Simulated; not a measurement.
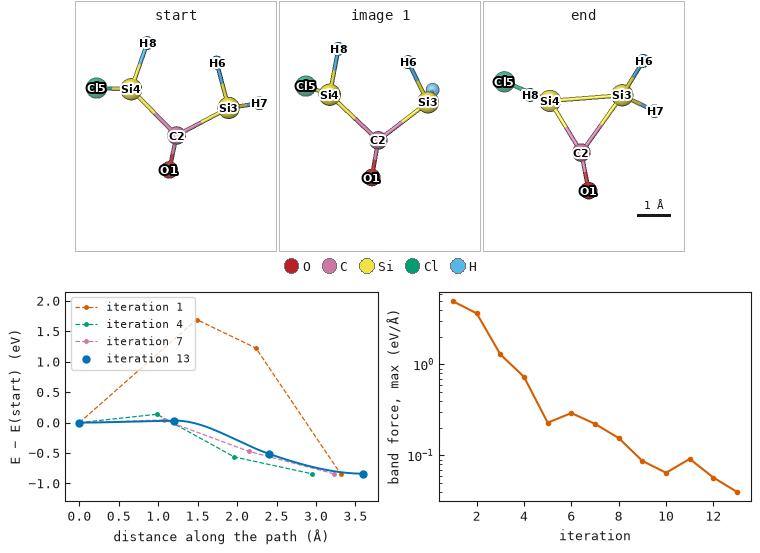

A nudged-elastic-band calculation for CH3ClOSi2. Images are numbered from 0 (start) to 3 (end). The plot follows the band through its iterations. A ball-and-stick model, seen at a tilt.

Theory: RKS r2SCAN-D4/def2-SVP.

The input:
```yaml
crystal:
  periodic: [false, false, false]
  atoms:
    - { symbol: O, position_ang: [1.196877, -1.809913, -0.423694] }
    - { symbol: C, position_ang: [0.576545, -0.924316, 0.094072] }
    - { symbol: Si, position_ang: [1.064745, 0.534652, 1.193292] }
    - { symbol: Si, position_ang: [-1.324191, -0.574151, -0.328746] }
    - { symbol: Cl, position_ang: [-1.5158, -0.830438, -2.378816] }
    - { symbol: H, position_ang: [-0.151258, 1.380502, 1.394853] }
    - { symbol: H, position_ang: [2.07612, 1.355536, 0.448493] }
    - { symbol: H, position_ang: [-1.830838, 0.811029, -0.055154] }
basis:
  gaussian: { orbitals: def2-SVP }
hamiltonian:
  xc: r2scan
  dispersion: d4
neb:
  order_check: false
  images: 2
  f_tol: 0.05
  max_iterations: 60
  climbing: false
  final_atoms:
    - { symbol: O, position_ang: [1.23194102, -2.08634857, 0.28664093] }
    - { symbol: C, position_ang: [0.48754243, -1.18186777, 0.16304025] }
    - { symbol: Si, position_ang: [0.58324615, 0.88795199, 0.69518918] }
    - { symbol: Si, position_ang: [-0.84441974, -0.16031571, -0.72772802] }
    - { symbol: Cl, position_ang: [-1.673106, -0.02226974, -2.63880956] }
    - { symbol: H, position_ang: [0.24944527, 1.93019793, 1.72341609] }
    - { symbol: H, position_ang: [1.97320501, 1.10159762, 0.19097834] }
    - { symbol: H, position_ang: [-1.91565414, -0.52604476, 0.25157279] }
  initial_path:
    images:
      - { positions_ang: [[1.196877, -1.809913, -0.423694], [0.576545, -0.924316, 0.094072], [1.064745, 0.534652, 1.193292], [-1.324191, -0.574151, -0.328746], [-1.5158, -0.830438, -2.378816], [-0.151258, 1.380502, 1.394853], [2.07612, 1.355536, 0.448493], [-1.830838, 0.811029, -0.055154]] }
      - { positions_ang: [[0.99800525, -1.91685915, 0.2049165], [0.39718167, -0.88921059, 0.18274744], [0.9578506, 0.62915497, 0.82827132], [-1.17882002, -0.66242766, -0.52504046], [-1.16115278, -0.22200851, -2.48039535], [0.30581447, 1.30209923, 1.77657452], [1.88088129, 1.40234638, -0.0521039], [-2.10756048, 0.29980634, 0.00932993]] }
      - { positions_ang: [[1.00969326, -2.00900435, 0.44169481], [0.36751414, -0.97506118, 0.20573686], [0.79735099, 0.74692164, 0.66223705], [-1.01889627, -0.52448256, -0.65803446], [-1.21358811, 0.04738091, -2.56705987], [0.43938222, 1.4853312, 1.88609555], [1.84657629, 1.31770025, -0.13794212], [-2.13583252, -0.14588492, 0.11157219]] }
      - { positions_ang: [[1.23194102, -2.08634857, 0.28664093], [0.48754243, -1.18186777, 0.16304025], [0.58324615, 0.88795199, 0.69518918], [-0.84441974, -0.16031571, -0.72772802], [-1.673106, -0.02226974, -2.63880956], [0.24944527, 1.93019793, 1.72341609], [1.97320501, 1.10159762, 0.19097834], [-1.91565414, -0.52604476, 0.25157279]] }
```

Command:
```bash
dft run input.yaml --threads 2 --pin off --max-ram 3072MiB --backend cpu --events-out ev --progress --plain --runs-dir out
```

Did the band converge, and can the barrier be trusted?

Answer. The run is converged, with reservations. The band converged in 13 iterations. The largest component of the band force went from 4.9 to 0.04 eV/Å. No image climbed, so unless symmetry puts the highest image on the saddle point, the true maximum along this path can be higher. So few images resolve the path coarsely. The first iteration put the highest image at 1.69 eV. The highest point, image 1, lies 0.03 eV above the start and 0.87 eV above the end; the end is at −0.84 eV relative to the start.

Cost: 45 s on 2 threads of Intel(R) Xeon(R) 6975P-C (Granite Rapids), with other jobs on the host, peak memory 0.17 GiB.
